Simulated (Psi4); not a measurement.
**TPSSh/aug-cc-pVDZ run of Si2H6 (disilane)**

What is the energy change on altering one bond length of Si2H6 (disilane) at TPSSh/aug-cc-pVDZ? 

The calculation is run with Psi4 1.11.

## 1. The system as given

Si2H6: 8 atoms, total charge 0, spin state singlet. As SMILES, `[SiH3][SiH3]`. The shape is that of a PBE0-D4/def2-TZVP optimisation.

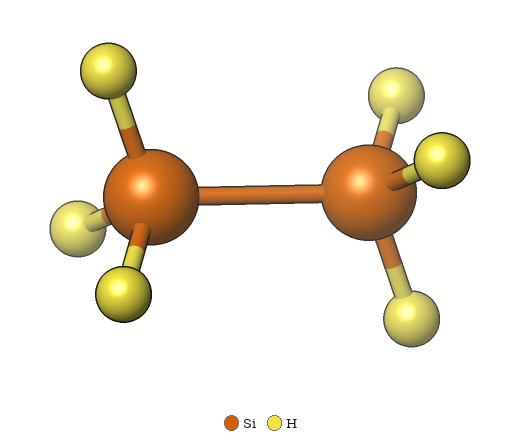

The structure, seen from a chosen angle (silicon orange, hydrogen yellow).

## 2. A single-point energy at TPSSh/aug-cc-pVDZ

File job.in:

```
memory 1600 mb

molecule mol {
  0 1
  Si
  Si 1 R2
  H 1 R3 2 A3
  H 1 R4 3 A4 2 D4
  H 1 R5 4 A5 3 D5
  H 2 R6 1 A6 4 D6
  H 2 R7 6 A7 1 D7
  H 2 R8 6 A8 7 D8

  R2 = 2.338474
  R3 = 1.487642
  A3 = 110.27517
  R4 = 1.487603
  A4 = 108.6533
  D4 = -120.97328
  R5 = 1.487604
  A5 = 108.65663
  D5 = 118.054
  R6 = 1.487563
  A6 = 110.27548
  D6 = 179.84798
  R7 = 1.487654
  A7 = 108.65434
  D7 = 120.97376
  R8 = 1.48759
  A8 = 108.6583
  D8 = 118.05217
  units angstrom
  symmetry c1
  no_reorient
  no_com
}

set {
  basis aug-cc-pVDZ
  reference rks
  puream true
  e_convergence 1e-09
  d_convergence 1e-08
  scf_type pk
  dft_radial_points 99
  dft_spherical_points 590
}

e, wfn = energy('tpssh', return_wfn=True)
oeprop(wfn, 'DIPOLE', 'LOWDIN_CHARGES', 'QUADRUPOLE')
```

Launch:

```console
$ psi4 -n 1 job.in job.out
```

job.out (excerpt; [...] marks lines left out):

```text
[...]
  Running in c1 symmetry.
[...]
  Nuclear repulsion =   90.773086010149129
[...]
  Multiplicity = 1
[...]
  Nalpha       = 17
  Nbeta        = 17
[...]
    Number of basis functions: 108
[...]
   @RKS iter   1:  -582.55489678057222   -4.49993e-01   2.53360e-03 ADIIS/DIIS
[...]
   @RKS iter   8:  -582.61971761584618   -2.04636e-12   3.06928e-09 DIIS
[...]
    Orbital Energies [Eh]
    ---------------------
    Doubly Occupied:
       1A    -66.004628     2A    -66.004625     3A     -5.224090
       4A     -5.224051     5A     -3.571897     6A     -3.571479
       7A     -3.571479     8A     -3.571429     9A     -3.571429
      10A     -3.571275    11A     -0.554268    12A     -0.492528
      13A     -0.354475    14A     -0.354468    15A     -0.330472
      16A     -0.330465    17A     -0.288565
[...]
  @RKS Final Energy:  -582.61971761584618
   => Energetics <=
    Nuclear Repulsion Energy =             90.7730860101491288
    One-Electron Energy =                -986.4705332800003816
    Two-Electron Energy =                 352.8839728923305756
    DFT Exchange-Correlation Energy =     -39.8062432383254219
    Empirical Dispersion Energy =           0.0000000000000000
    VV10 Nonlocal Energy =                  0.0000000000000000
    Total Energy =                       -582.6197176158461843
[...]
 Multipole Moments:
 ------------------------------------------------------------------------------------
     Multipole            Electronic (a.u.)      Nuclear  (a.u.)        Total (a.u.)
 ------------------------------------------------------------------------------------
 L = 1.  Multiply by 2.5417464519 to convert [e a0] to [Debye]
 Dipole X            :         -0.0001808            0.0001177           -0.0000631
 Dipole Y            :         -0.0001304            0.0000874           -0.0000430
 Dipole Z            :          0.0000203           -0.0000104            0.0000098
 Magnitude           :                                                    0.0000770
 L = 2.  Multiply by 1.3450342976 to convert [e a0^2] to [Debye ang]
 Quadrupole XX       :        -44.0781713           20.8610909          -23.2170804
 Quadrupole XY       :         -0.0000967            0.0000338           -0.0000629
[...]
```

It took 86 s on 1 thread of Intel Xeon Platinum 8259CL at 2.50GHz (Skylake/Cascade Lake), shared host; peak memory 0.68 GiB.

## 3. The distorted shape: energy and forces at TPSSh/aug-cc-pVDZ

File input.inp:

```
memory 1600 MB

molecule {
  0 1
  Si    -0.15163540     0.26081811    -2.06169687
  Si     1.17873179    -1.61870349     1.71000750
  H      2.06765896     1.12631268    -3.55458051
  H     -1.61125986    -1.57996411    -3.60560311
  H     -2.28278916     3.14469324    -1.35663438
  H      2.64421440     0.22000003     3.25070121
  H      2.81258900    -3.84121039     1.16765610
  H     -1.04075155    -2.47815094     3.20591470
  units au
  symmetry c1
  no_reorient
  no_com
}

set {
  basis                aug-cc-pVDZ
  puream               true
  e_convergence        1e-09
  d_convergence        1e-08
  scf_type             pk
  dft_radial_points    99
  dft_spherical_points 590
}

energy_value, wavefunction = gradient("tpssh", return_wfn=True)
oeprop(wavefunction, "MULLIKEN_CHARGES", "LOWDIN_CHARGES", "MAYER_INDICES", title="TPSSH")
```

Launch:

```console
$ psi4 input.inp input.out -n 1
```

input.out (excerpt; [...] marks lines left out):

```text
[...]
  Running in c1 symmetry.
[...]
  Nuclear repulsion =   89.313734279271927
[...]
  Multiplicity = 1
[...]
  Nalpha       = 17
  Nbeta        = 17
[...]
    Number of basis functions: 108
[...]
   @RKS iter   1:  -582.51454211924636   -4.86737e-01   2.57258e-03 DIIS/ADIIS
[...]
   @RKS iter  10:  -582.58446096042599   -4.88853e-12   5.26199e-09 DIIS
[...]
  @RKS Final Energy:  -582.58446096042599
   => Energetics <=
    Nuclear Repulsion Energy =             89.3137342792719267
    One-Electron Energy =                -983.3037863410758064
    Two-Electron Energy =                 351.1333115452085281
    DFT Exchange-Correlation Energy =     -39.7277204438305347
    Empirical Dispersion Energy =           0.0000000000000000
    VV10 Nonlocal Energy =                  0.0000000000000000
    Total Energy =                       -582.5844609604259858
[...]
 Multipole Moments:
 ------------------------------------------------------------------------------------
     Multipole            Electronic (a.u.)      Nuclear  (a.u.)        Total (a.u.)
 ------------------------------------------------------------------------------------
 L = 1.  Multiply by 2.5417464519 to convert [e a0] to [Debye]
 Dipole X            :        -16.8037399           16.9690112            0.1652713
 Dipole Y            :         22.1941473          -22.4187148           -0.2245676
 Dipole Z            :          5.8083895           -5.8161972           -0.0078077
 Magnitude           :                                                    0.2789376
[...]
  -Total Gradient:
     Atom            X                  Y                   Z
    ------   -----------------  -----------------  -----------------
       1        0.033537629371    -0.045402816049    -0.011257291513
       2        0.001157305280    -0.001499699858    -0.003123748908
       3        0.000003222065    -0.002759582824     0.001189175997
       4        0.002623494371    -0.000833360427     0.001230094065
       5       -0.036360174027     0.049193154894     0.012401402459
       6       -0.001158610242    -0.001234596596    -0.000863001950
       7       -0.001333479783     0.001794416628     0.001248522296
       8        0.001530416699     0.000742814452    -0.000825214281
[...]
```

Run time: 2.3 min. Hardware: 1 thread of Intel Xeon Platinum 8259CL at 2.50GHz (Skylake/Cascade Lake), shared host; peak memory 0.68 GiB.

## 4. Results

At TPSSh/aug-cc-pVDZ:

```
                                                          quantity          value
                                         first shape: total energy  -582.61972 Eh
                                        first shape: dipole moment         0.00 D
                                          first shape: HOMO energy       -7.85 eV
                                          first shape: LUMO energy       -0.24 eV
                                        first shape: HOMO–LUMO gap        7.61 eV
                                     distorted shape: total energy  -582.58446 Eh
                                    distorted shape: dipole moment         0.71 D
                                      distorted shape: HOMO energy       -7.80 eV
                                      distorted shape: LUMO energy       -1.18 eV
                                    distorted shape: HOMO–LUMO gap        6.62 eV
                         distorted shape: largest force on an atom     3.210 eV/Å
energy change with the Si1–H5 bond stretched from 1.488 to 1.934 Å       0.959 eV
```

In words: With the Si1–H5 bond stretched from 1.488 to 1.934 Å the energy rises by 0.96 eV (22.1 kcal/mol). The first shape isn't relaxed at this level, so the change isn't measured from a minimum. Mulliken charges (distorted shape) run from -0.42 on Si2 to +0.17 on H4; in a basis this large or diffuse they mean little.
